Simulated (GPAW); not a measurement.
# MoSeS (2H monolayer (Janus)): sheet polarisability

Aim: the sheet polarisability of MoSeS (2H monolayer (Janus)), with and without local fields.

Main program and level: GPAW 26.7.0; PBE and many-body steps on it, plane waves.

### 1. The structure

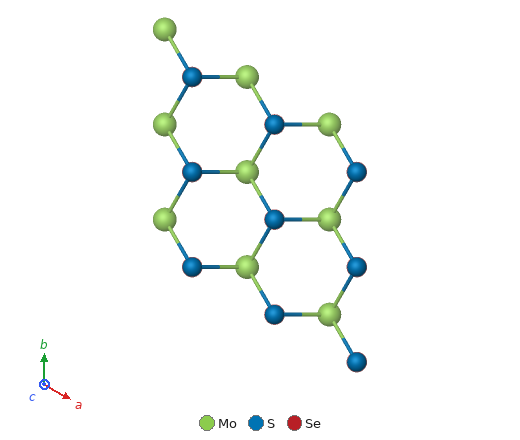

The cell as given, from above (molybdenum green, sulfur blue, selenium red). 3×3×1 cells are drawn.

The cell holds 3 atoms: 1 Mo, 1 S and 1 Se. Cell: a = 3.249 Å, b = 3.249 Å, c = 14.500 Å, α = 90.0°, β = 90.0°, γ = 120.0°. Vacuum lies along c.

As a file:

```xyz
3
Lattice="3.2493 0.0000 0.0000 -1.6246 2.8140 0.0000 0.0000 0.0000 14.5000" Properties=species:S:1:pos:R:3
Mo    0.0000    1.8760    7.3082
S     1.6246    0.9380    8.8376
Se    1.6246    0.9380    5.6042
```

The structure was relaxed with PBE. The runs that relaxed it are not among those shown.

### 2. Empty states on the mesh, 18×18×1 mesh, 79 bands

This step: GPAW 26.7.0; DFT, PBE, plane waves, PAW.

The sums over transitions need many empty states on a uniform mesh; this step solves for them.

run.py reads:

```python
import json
import numpy as np
from gpaw.mpi import world
from gpaw import GPAW

calc = GPAW('gs.gpw').fixed_density(kpts={'size': (18, 18, 1), 'gamma': True},
    nbands=92,
    convergence={'bands': 79},
    txt='nscf.txt')
calc.write('full.gpw', mode='all')
res = {}
kpts = calc.get_ibz_k_points()
res['kpts'] = kpts
res['eigenvalues'] = [calc.get_eigenvalues(kpt=k) for k in range(len(kpts))]
res['n_electrons'] = calc.get_number_of_electrons()

if world.rank == 0:
    with open('result.json', 'w') as f:
        json.dump(res, f, default=lambda x: x.tolist())
```

Launch:

```
mpirun -n 16 gpaw python run.py
```

Numbers of over 12 decimals in the logs are rounded to 6 here.

The log of the run:

```text
Diagonalizing LCAO Hamiltonian
Converting LCAO to pw mode
convergence criteria:
- Maximum integral of absolute [eigenst]ate change: 4e-08 eV^2 / valence electron
maximum number of iterations: 100

SCF iterations
|iter     |     time |      energy | eigst |  dens |
|iter:   1|  |             | +3.79 |       |
|iter:   2|  |             | +2.54 |       |
|iter:   3|  |             | +1.46 |       |
[...]
|iter:  11|  |             | -6.51 |       |
|iter:  12|  |             | -7.15 |       |
|iter:  13|  |             | -7.64c|       |
SCF steps: 13
  __  _  _
 | _ |_)|_||  |
 |__||  | ||/\| - 26.7.0

Input parameters:
  mode=PW(ecut=450.000000),
  convergence={'bands': 79},
  gpts=array([16, 16, 72]),
  kpts=MonkhorstPack(size=(18, 18, 1), gamma=True),
  maxiter=100,
  nbands=92,
  occupations=Occupations(name='fermi-dirac', width=0.001, fixmagmom=False),
  parallel={},
  xc=XC(name='PBE')
# Writing to full.gpw (mode='all')
  [... matrices ...]

timing:  # [seconds]
  Total: 0.115  # ━━━━━━━━━━━━━━━━━━━━━━━━━━━━━━━━━━━━━━━━━━━━━━━━━━━━━━━━━━━
```

Wall time 16 s (16 MPI ranks of Arm Neoverse V2, shared host); peak memory 2.8 GiB.

This step gave:

```
gap                                                           : 1.556 eV
k of the valence top                                          : 0.3333, 0.3333, 0
k of the conduction bottom                                    : 0.3333, 0.3333, 0
least direct gap                                              : 1.556 eV
k points computed                                             : 37
lowest point of the top converged band, above the valence top : 33.04 eV
```

On this mesh the gap is 1.556 eV.

### 3. RPA response

The response function is computed on a frequency grid, with local fields up to the given cutoff.

This step: linear response, RPA, on PBE, plane waves, PAW.

run.py reads:

```python
import json
import numpy as np
from gpaw.mpi import world
from gpaw.response.df import DielectricFunction

df = DielectricFunction('full.gpw',
    ecut=50,
    nbands=79,
    eta=0.2,
    frequencies={'type': 'nonlinear', 'domega0': 0.05, 'omega2': 10.0},
    intraband=False,
    truncation='2D',
    txt='df.txt')
res = {'optical': {}, 'eels': []}
for d in 'x':
    y0, y = df.get_polarizability(direction=d, xc='RPA', filename=None)
    res['optical'][d] = [y0.real, y0.imag, y.real, y.imag]
res['w'] = df.get_frequencies()
for q_c in [[0.0555555556, 0, 0], [0.2222222222, 0, 0], [0.5, 0, 0], [0.7777777778, 0, 0], [1.2222222222, 0, 0]]:
    res['eels'].append(df.get_eels_spectrum(q_c=q_c, xc='RPA', filename=None))

if world.rank == 0:
    with open('result.json', 'w') as f:
        json.dump(res, f, default=lambda x: x.tolist())
```

Launch:

```
mpirun -n 16 gpaw python run.py
```

The log of the run:

```text
Using integrator: PointIntegrator
NonLinearFrequencyDescriptor(from 0.000 to 97.483 eV, 388 points)
Nonperiodic BCs:  [False False  True]
Using integrator: PointIntegrator
NonLinearFrequencyDescriptor(from 0.000 to 97.483 eV, 388 points)
Nonperiodic BCs:  [False False  True]

Calculating chi0 body with:
    Ground state adapter containing:
    Number of spins: 1
    Number of kpoints: 324
    Number of irreducible kpoints: 37
    Number of completely occupied states: 13
    Number of partially occupied states: 13
    Occupied states memory: 3.65625 M / cpu

    Linear response parametrization:
    q_c: [0.0, 0.0, 0.0]
    Number of frequency points: 388
    Planewave cutoff: 50.0
    Number of bands: 79
    Number of planewaves: 95
    Broadening (eta): 0.2
    comm.size: 16
    kncomm.size: 16
    blockcomm.size: 1

    Memory estimate of potentially large arrays:
        chi0_wGG: 53.431702 M / cpu
Integrating chi0 body.

Symmetries of q_c:
    Direct symmetries (Uq -> q): 6
    Indirect symmetries (TUq -> q): 6
In total 12 allowed symmetries.

  [... matrices ...]
37 groups of equivalent kpoints. 88.580247% reduction.

Integral kind: spectral function

Calculating chi0 optical extensions with:
    Ground state adapter containing:
    Number of spins: 1
    Number of kpoints: 324
    Number of irreducible kpoints: 37
    Number of completely occupied states: 13
    Number of partially occupied states: 13
    Occupied states memory: 3.65625 M / cpu

    Linear response parametrization:
    Number of frequency points: 388
    Planewave cutoff: 50.0
    Number of bands: 79
    Number of planewaves: 95
    Broadening (eta): 0.2
Integrating chi0 head and wings.

Symmetries of q_c:
    Direct symmetries (Uq -> q): 6
    Indirect symmetries (TUq -> q): 6
In total 12 allowed symmetries.

  [... matrices ...]
37 groups of equivalent kpoints. 88.580247% reduction.

Integral kind: spectral function wings

Calculating chi0 body with:
    Ground state adapter containing:
    Number of spins: 1
    Number of kpoints: 324
    Number of irreducible kpoints: 37
    Number of completely occupied states: 13
    Number of partially occupied states: 13
    Occupied states memory: 3.65625 M / cpu

    Linear response parametrization:
    q_c: [0.0555555556, 0.0, 0.0]
    Number of frequency points: 388
    Planewave cutoff: 50.0
    Number of bands: 79
    Number of planewaves: 95
    Broadening (eta): 0.2
    comm.size: 16
    kncomm.size: 16
    blockcomm.size: 1

    Memory estimate of potentially large arrays:
        chi0_wGG: 53.431702 M / cpu
Integrating chi0 body.

Symmetries of q_c:
    Direct symmetries (Uq -> q): 2
    Indirect symmetries (TUq -> q): 0
In total 2 allowed symmetries.

  [... matrices ...]
171 groups of equivalent kpoints. 47.222222% reduction.

Integral kind: spectral function

[... 4 further calls ...]
```

It took 19 s on 16 MPI ranks; peak memory 7.6 GiB; 5.1 min of CPU time.

This step gave:

```
static polarisability of the sheet (Å) : 6.758
the same without local fields          : 7.162
```

The static value is 6.76.

The Im polarisability of the sheet has structure finer than the step of the table below, so its rows give means over 2 eV, whole bins alone (the curve runs from 0 to 39.8 eV). Peaks (eV: height): xx, no local fields 2.8: 10.3, 10.2: 2.59; xx, local fields 3.0: 10.7.

RPA, broadening 0.2 eV. Im polarisability of the sheet against photon energy; means over each step:

```csv
photon energy (eV),"xx, no local fields (Å)","xx, local fields (Å)"
2,5.21,4.83
4,6.96,6.91
6,3.56,3.33
8,1.49,1.44
10,2.21,1.81
12,1.64,1.37
14,1.03,0.854
16,0.587,0.533
18,0.300,0.461
20,0.171,0.291
22,0.115,0.204
24,0.0817,0.139
26,0.0624,0.0929
28,0.0496,0.0692
30,0.0425,0.0547
32,0.0416,0.0466
34,0.0412,0.0407
36,0.160,0.0461
38,0.428,0.0651
```

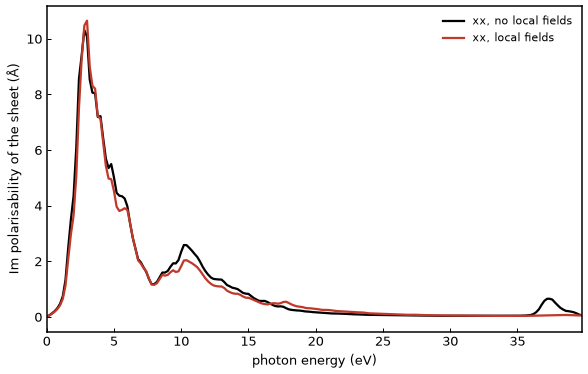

Im polarisability of the sheet, plotted against photon energy.

### 4. RPA response, local-field cutoff (18×18×1 mesh, 79 bands, screening to 15 eV, broadening 0.2 eV)

run.py, as its differences from that of step 3:

```diff
@@ -6,3 +6,3 @@
 df = DielectricFunction('full.gpw',
-    ecut=50,
+    ecut=15,
     nbands=79,
@@ -18,3 +18,3 @@
 res['w'] = df.get_frequencies()
-for q_c in [[0.0555555556, 0, 0], [0.2222222222, 0, 0], [0.5, 0, 0], [0.7777777778, 0, 0], [1.2222222222, 0, 0]]:
+for q_c in [[0.5, 0, 0]]:
     res['eels'].append(df.get_eels_spectrum(q_c=q_c, xc='RPA', filename=None))
```

Launch:

```
mpirun -n 16 gpaw python run.py
```

The log of the run:

```text
Using integrator: PointIntegrator
NonLinearFrequencyDescriptor(from 0.000 to 97.483 eV, 388 points)
Nonperiodic BCs:  [False False  True]
Using integrator: PointIntegrator
NonLinearFrequencyDescriptor(from 0.000 to 97.483 eV, 388 points)
Nonperiodic BCs:  [False False  True]

Calculating chi0 body with:
    Ground state adapter containing:
    Number of spins: 1
    Number of kpoints: 324
    Number of irreducible kpoints: 37
    Number of completely occupied states: 13
    Number of partially occupied states: 13
    Occupied states memory: 3.65625 M / cpu

    Linear response parametrization:
    q_c: [0.0, 0.0, 0.0]
    Number of frequency points: 388
    Planewave cutoff: 15.0
    Number of bands: 79
    Number of planewaves: 9
    Broadening (eta): 0.2
    comm.size: 16
    kncomm.size: 16
    blockcomm.size: 1

    Memory estimate of potentially large arrays:
        chi0_wGG: 0.479553 M / cpu
Integrating chi0 body.

Symmetries of q_c:
    Direct symmetries (Uq -> q): 6
    Indirect symmetries (TUq -> q): 6
In total 12 allowed symmetries.

  [... matrices ...]
37 groups of equivalent kpoints. 88.580247% reduction.

Integral kind: spectral function

Calculating chi0 optical extensions with:
    Ground state adapter containing:
    Number of spins: 1
    Number of kpoints: 324
    Number of irreducible kpoints: 37
    Number of completely occupied states: 13
    Number of partially occupied states: 13
    Occupied states memory: 3.65625 M / cpu

    Linear response parametrization:
    Number of frequency points: 388
    Planewave cutoff: 15.0
    Number of bands: 79
    Number of planewaves: 9
    Broadening (eta): 0.2
Integrating chi0 head and wings.

Symmetries of q_c:
    Direct symmetries (Uq -> q): 6
    Indirect symmetries (TUq -> q): 6
In total 12 allowed symmetries.

  [... matrices ...]
37 groups of equivalent kpoints. 88.580247% reduction.

Integral kind: spectral function wings

Calculating chi0 body with:
    Ground state adapter containing:
    Number of spins: 1
    Number of kpoints: 324
    Number of irreducible kpoints: 37
    Number of completely occupied states: 13
    Number of partially occupied states: 13
    Occupied states memory: 3.65625 M / cpu

    Linear response parametrization:
    q_c: [0.5, 0.0, 0.0]
    Number of frequency points: 388
    Planewave cutoff: 15.0
    Number of bands: 79
    Number of planewaves: 20
    Broadening (eta): 0.2
    comm.size: 16
    kncomm.size: 16
    blockcomm.size: 1

    Memory estimate of potentially large arrays:
        chi0_wGG: 2.3681640625 M / cpu
Integrating chi0 body.

Symmetries of q_c:
    Direct symmetries (Uq -> q): 2
    Indirect symmetries (TUq -> q): 2
In total 4 allowed symmetries.

  [... matrices ...]
91 groups of equivalent kpoints. 71.913580% reduction.

Integral kind: spectral function
```

Run time: 5.8 s. Hardware: 16 MPI ranks; peak memory 4.8 GiB; 85 s of CPU time.

Numbers from this step:

```
static polarisability of the sheet (Å) : 7.162
the same without local fields          : 7.162
```

The static value is 7.16.

RPA, broadening 0.2 eV. Table of Im polarisability of the sheet by photon energy; read off at these points:

```csv
photon energy (eV),"xx, no local fields (Å)","xx, local fields (Å)"
0.0,0,0
2.0,4.35,4.35
2.8,10.3,10.3
4.0,7.22,7.22
6.0,3.98,3.98
8.0,1.18,1.18
10.0,2.34,2.34
12.0,1.53,1.53
14.0,1.03,1.03
16.0,0.576,0.576
18.0,0.276,0.276
20.0,0.169,0.169
22.0,0.118,0.118
24.0,0.0779,0.0779
26.0,0.0618,0.0618
28.0,0.0510,0.0510
30.0,0.0412,0.0412
32.0,0.0422,0.0422
34.0,0.0402,0.0402
36.0,0.0736,0.0736
38.0,0.418,0.418
```

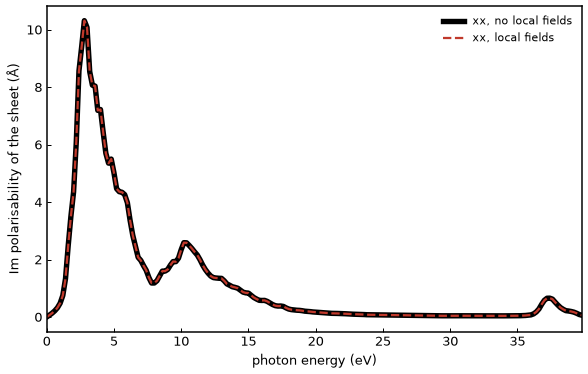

Im polarisability of the sheet against photon energy.

### 5. RPA response, fewer bands (18×18×1 mesh, 15 bands, screening to 50 eV, broadening 0.2 eV)

run.py, as its differences from that of step 4:

```diff
@@ -6,4 +6,4 @@
 df = DielectricFunction('full.gpw',
-    ecut=15,
-    nbands=79,
+    ecut=50,
+    nbands=15,
     eta=0.2,
@@ -18,3 +18,3 @@
 res['w'] = df.get_frequencies()
-for q_c in [[0.5, 0, 0]]:
+for q_c in []:
     res['eels'].append(df.get_eels_spectrum(q_c=q_c, xc='RPA', filename=None))
```

Launch:

```
mpirun -n 16 gpaw python run.py
```

The log of the run:

```text
Using integrator: PointIntegrator
NonLinearFrequencyDescriptor(from 0.000 to 64.273 eV, 352 points)
Nonperiodic BCs:  [False False  True]
Using integrator: PointIntegrator
NonLinearFrequencyDescriptor(from 0.000 to 64.273 eV, 352 points)
Nonperiodic BCs:  [False False  True]

Calculating chi0 body with:
    Ground state adapter containing:
    Number of spins: 1
    Number of kpoints: 324
    Number of irreducible kpoints: 37
    Number of completely occupied states: 13
    Number of partially occupied states: 13
    Occupied states memory: 3.65625 M / cpu

    Linear response parametrization:
    q_c: [0.0, 0.0, 0.0]
    Number of frequency points: 352
    Planewave cutoff: 50.0
    Number of bands: 15
    Number of planewaves: 95
    Broadening (eta): 0.2
    comm.size: 16
    kncomm.size: 16
    blockcomm.size: 1

    Memory estimate of potentially large arrays:
        chi0_wGG: 48.47412109375 M / cpu
Integrating chi0 body.

Symmetries of q_c:
    Direct symmetries (Uq -> q): 6
    Indirect symmetries (TUq -> q): 6
In total 12 allowed symmetries.

  [... matrices ...]
37 groups of equivalent kpoints. 88.580247% reduction.

Integral kind: spectral function

Calculating chi0 optical extensions with:
    Ground state adapter containing:
    Number of spins: 1
    Number of kpoints: 324
    Number of irreducible kpoints: 37
    Number of completely occupied states: 13
    Number of partially occupied states: 13
    Occupied states memory: 3.65625 M / cpu

    Linear response parametrization:
    Number of frequency points: 352
    Planewave cutoff: 50.0
    Number of bands: 15
    Number of planewaves: 95
    Broadening (eta): 0.2
Integrating chi0 head and wings.

Symmetries of q_c:
    Direct symmetries (Uq -> q): 6
    Indirect symmetries (TUq -> q): 6
In total 12 allowed symmetries.

  [... matrices ...]
37 groups of equivalent kpoints. 88.580247% reduction.

Integral kind: spectral function wings
```

The job ended after 4 s (16 MPI ranks; peak memory 2.8 GiB).

Numbers from this step:

- static polarisability of the sheet (Å): 4.558
- the same without local fields: 4.772

### 6. RPA response, scissors (18×18×1 mesh, 79 bands, screening to 50 eV, broadening 0.2 eV)

run.py, as its differences from that of step 5:

```diff
@@ -7,3 +7,3 @@
     ecut=50,
-    nbands=15,
+    nbands=79,
     eta=0.2,
@@ -12,2 +12,3 @@
     truncation='2D',
+    eshift=0.5,
     txt='df.txt')
```

Launch:

```
mpirun -n 16 gpaw python run.py
```

The log of the run:

```text
Using integrator: PointIntegrator
NonLinearFrequencyDescriptor(from 0.000 to 97.483 eV, 388 points)
Nonperiodic BCs:  [False False  True]
Using integrator: PointIntegrator
NonLinearFrequencyDescriptor(from 0.000 to 97.483 eV, 388 points)
Nonperiodic BCs:  [False False  True]

Calculating chi0 body with:
    Ground state adapter containing:
    Number of spins: 1
    Number of kpoints: 324
    Number of irreducible kpoints: 37
    Number of completely occupied states: 13
    Number of partially occupied states: 13
    Occupied states memory: 3.65625 M / cpu

[...]
Ground state adapter containing:
    Number of spins: 1
    Number of kpoints: 324
    Number of irreducible kpoints: 37
    Number of completely occupied states: 13
    Number of partially occupied states: 13
    Occupied states memory: 3.65625 M / cpu

    Linear response parametrization:
    Number of frequency points: 388
    Planewave cutoff: 50.0
    Number of bands: 79
    Number of planewaves: 95
    Broadening (eta): 0.2
Integrating chi0 head and wings.

Symmetries of q_c:
    Direct symmetries (Uq -> q): 6
    Indirect symmetries (TUq -> q): 6
In total 12 allowed symmetries.

  [... matrices ...]
37 groups of equivalent kpoints. 88.580247% reduction.

Integral kind: spectral function wings
```

Wall time 5.4 s (16 MPI ranks); peak memory 5.7 GiB.

Numbers from this step:

| Item | Value |
| --- | --- |
| static polarisability of the sheet (Å) | 5.922 |
| the same without local fields | 6.249 |

The static value is 5.92.

The Im polarisability of the sheet has structure finer than the step of the table below, so its rows give means over 2 eV, whole bins alone (the curve runs from 0 to 39.8 eV). Peaks (eV: height): xx, no local fields 3.4: 10.6, 10.8: 2.61; xx, local fields 3.4: 11.0.

RPA, broadening 0.2 eV. Table of Im polarisability of the sheet by photon energy; means over each step:

```csv
photon energy (eV),"xx, no local fields (Å)","xx, local fields (Å)"
2,2.85,2.46
4,8.10,8.21
6,4.35,4.02
8,1.64,1.62
10,2.01,1.70
12,1.91,1.58
14,1.16,0.955
16,0.689,0.592
18,0.355,0.492
20,0.193,0.324
22,0.127,0.225
24,0.0882,0.156
26,0.0674,0.102
28,0.0522,0.0753
30,0.0431,0.0570
32,0.0424,0.0502
34,0.0404,0.0410
36,0.0714,0.0441
38,0.474,0.0611
```

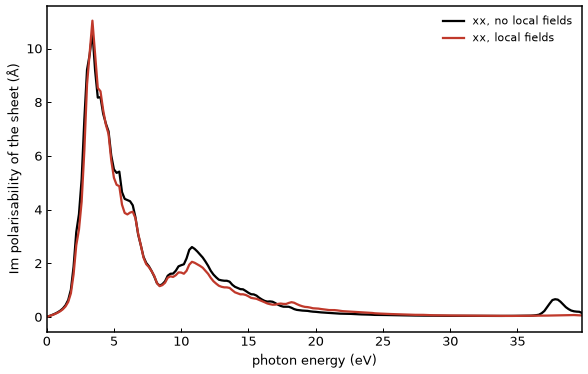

Im polarisability of the sheet, plotted against photon energy.

### 7. RPA response, unknown integration mode (18×18×1 mesh, 79 bands, screening to 30 eV, broadening 0.2 eV)

run.py, as its differences from that of step 6:

```diff
@@ -6,3 +6,3 @@
 df = DielectricFunction('full.gpw',
-    ecut=50,
+    ecut=30,
     nbands=79,
@@ -12,3 +12,3 @@
     truncation='2D',
-    eshift=0.5,
+    integrationmode='gaussian',
     txt='df.txt')
```

Launch:

```
mpirun -n 16 gpaw python run.py
```

The log of the run:

```text

--- the script ended with ---
ValueError: Integration mode "gaussian" not implemented.
```

Wall time 12 s (16 MPI ranks); peak memory 2.4 GiB.

The run stopped with an error after 12 s.

The program's words: ValueError: Integration mode "gaussian" not implemented.

The fault put into this input: unknown integration mode.

### 8. The runs together

Times are wall times on 16 MPI ranks of Arm Neoverse V2, shared host, good to a factor of about two.

The polarisability of a sheet is α = (ε − 1) L / 4π, with L the height of the cell, and does not depend on L.

```csv
run,static polarisability (Å),without local fields,time
RPA response,6.76,7.16,19 s
"RPA response, local-field cutoff (18×18×1 mesh, 79 bands, screening to 15 eV, broadening 0.2 eV)",7.16,7.16,5.8 s
"RPA response, fewer bands (18×18×1 mesh, 15 bands, screening to 50 eV, broadening 0.2 eV)",4.56,4.77,4 s
"RPA response, scissors (18×18×1 mesh, 79 bands, screening to 50 eV, broadening 0.2 eV)",5.92,6.25,5.4 s
```

### 9. Results

```yaml
rpa_response: static polarisability (Å) 6.76
rpa_response_local_field_cutoff_18x18x1_mesh_79_bands_screening_to_15_ev_broadening_0p2_ev: static polarisability (Å) 7.16
rpa_response_fewer_bands_18x18x1_mesh_15_bands_screening_to_50_ev_broadening_0p2_ev: static polarisability (Å) 4.56
rpa_response_scissors_18x18x1_mesh_79_bands_screening_to_50_ev_broadening_0p2_ev: static polarisability (Å) 5.92
```

In words: In the optical limit the electronic static polarisability (Å) is 6.76, against 7.16 without local fields. RPA response, local-field cutoff (18×18×1 mesh, 79 bands, screening to 15 eV, broadening 0.2 eV): static polarisability (Å) = 7.16. RPA response, fewer bands (18×18×1 mesh, 15 bands, screening to 50 eV, broadening 0.2 eV): static polarisability (Å) = 4.56. RPA response, scissors (18×18×1 mesh, 79 bands, screening to 50 eV, broadening 0.2 eV): static polarisability (Å) = 5.92. ε(0) converges slowly with a Γ-centred mesh, and this one is not shown settled. Unless a shift is named, the levels are those of the density functional, and only a kernel with a long-range part can bind an exciton.

[Paths, hosts, dates, memory and timing lines, banners, echoed tables and standing remarks are left out of the program output.]

[Logs are printed without paths, hosts, clocks, repeated set-up lines and the standing remarks that a program may print on its own settings, such as how far it seeks lower states.]

[Runs of the session that timed out or met a known fault of the program may be left out.]

[Hosts, paths, dates, database ids (printed as entryN), source tags and the programs' standing remarks are cut or masked in the printed files.]
